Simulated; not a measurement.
# Amorphous silicon: ring sizes

Amorphous silicon at 2.28 g/cm³. 76 atoms were held at 2500 K as a melt, then quenched to 100 K at 50 K/ps, with the modified Tersoff potential of Kumagai and co-workers (2007), then annealed at 700 K for 50 ps. After that cell and atoms were relaxed with PBE, which took the density from 2.24 to 2.28 g/cm³.

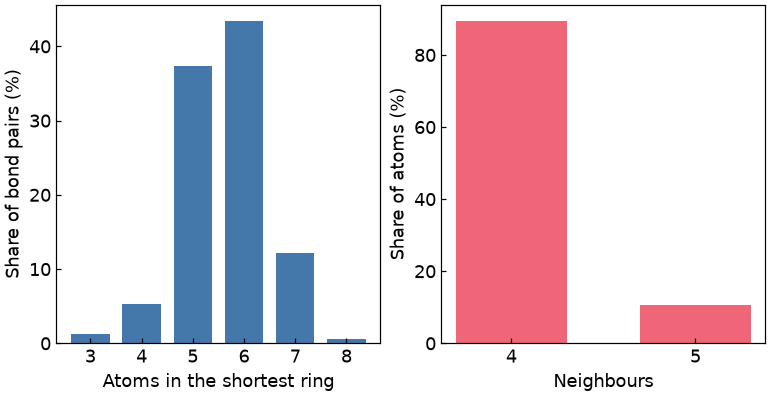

For every two bonds that meet at an atom, the left panel takes the smallest closed loop of bonds that runs through both. In crystalline silicon, germanium and diamond this is always a ring of six. Here 43 % of the pairs close in six atoms, 37 % in five and 12 % in seven. 89 % of the atoms have four neighbours and 11 % five. Odd rings can't occur in a diamond lattice, so they measure how far the network is from a crystal.

Unless a measurement is named, the values are calculated.

The run (cell relaxation, PBE, Si, 76 atoms, k-mesh 1×1×1, cutoff 420 eV) took 56 s on 4 threads of Intel Xeon 6975P-C (Granite Rapids), shared host.
